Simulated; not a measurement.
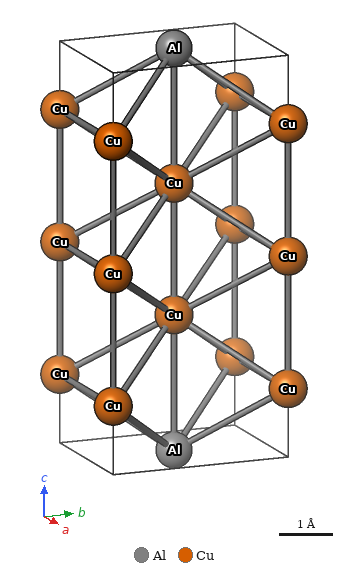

Starting structure of a crystal of AlCu₅ (a generated structure, set up in Pmmm). The picture is a ball-and-stick view of the cell of the calculation, seen slightly off an axis.

Computed with DFT PBE, scalar-relativistic, plane waves, PAW.

The input:
```yaml
crystal:
  lattice:
    - [2.655340077, 0.0, 0.0]
    - [0.0, 3.5755130201, 0.0]
    - [0.0, 0.0, 7.8352557354]
  atoms:
    - { symbol: Al, position: [0.5, 0.5, 0.0] }
    - { symbol: Cu, position: [0.0, 0.0, 0.8295857166] }
    - { symbol: Cu, position: [0.0, 0.0, 0.1704142834] }
    - { symbol: Cu, position: [0.5, 0.5, 0.3363064968] }
    - { symbol: Cu, position: [0.0, 0.0, 0.5] }
    - { symbol: Cu, position: [0.5, 0.5, 0.6636935032] }
basis:
  ecutwfc: 420
kpoints:
  mp_grid: { grid: [14, 12, 6] }
hamiltonian:
  xc: pbe
scf:
  occupations: { method: fermi_dirac, width: 0.15 }
output:
  forces: true
  stress: true
  eigenvalues: true
relax:
  adjacent_minimum: "off"
  f_tol: 0.001
  max_steps: 60
  cell: { stress_tol: 0.01 }
```

Launched with:
```bash
dft run input.yaml --threads 1 --pin off --max-ram 2560MiB --backend cpu --events-out ev --progress --plain --runs-dir out
```

Q: Predict the outcome.

A: Over 6 accepted moves (7 points after the start) the energy falls by 0.1 meV per atom. The largest force component goes from 0.0074 to under 0.0001 eV/Å. The pressure goes from 0.07 to 0.00 GPa. At 1 point the geometry stayed and the basis and grid were re-selected for the new cell (energy shift of less than 0.05 meV per atom at most each time). No atom moves by more than 0.005 Å relative to the cell. The drawn cell changes at constant volume: a 2.655 → 2.666 Å (+0.4 %), b 3.576 → 3.558 Å (−0.5 %), c 7.835 → 7.845 Å (+0.1 %). Near-neighbour distances that change, for instance: Cu2–Cu2 2.655 → 2.666 Å, Al1–Al1 2.655 → 2.666 Å, Cu2–Cu5 2.582 → 2.586 Å. The space group stays Pmmm (No. 47).

Step by step:

| step | E − E(0), meV/atom | largest force component, eV/Å | pressure, GPa | volume, Å³/atom | note |
| --- | --- | --- | --- | --- | --- |
| 0 | 0.00 | 0.0074 | 0.07 | 12.398 |  |
| 1 | -0.03 | 0.0041 | 0.02 | 12.403 |  |
| 2 | -0.07 | 0.0038 | 0.04 | 12.401 |  |
| 3 | -0.06 | 0.0077 | -0.09 | 12.412 |  |
| 4 | -0.07 | 0.0032 | -0.02 | 12.406 |  |
| 5 | -0.07 | 0.0007 | 0.01 | 12.403 |  |
| 6 | -0.07 | 0.0000 | 0.00 | 12.404 |  |
| 7 | -0.07 | 0.0000 | 0.00 | 12.404 | same geometry, new basis |

The structure at the end:

```
CELL_PARAMETERS angstrom
2.66627 0.00000 0.00000
0.00000 3.55783 0.00000
0.00000 0.00000 7.84544
ATOMIC_POSITIONS crystal
Al 0.50000 0.50000 0.00000
Cu 0.00000 0.00000 0.82967
Cu 0.00000 0.00000 0.17033
Cu 0.50000 0.50000 0.33631
Cu 0.00000 0.00000 0.50000
Cu 0.50000 0.50000 0.66369
```

Run time: the PBE cell relaxation behind this (6 atoms in its input) took 13 min of wall time on one thread of Intel Xeon at 2.5 GHz (Skylake/Cascade Lake), with a peak memory of 0.91 GiB. The host was shared, so the time is rough. The program was a development build.
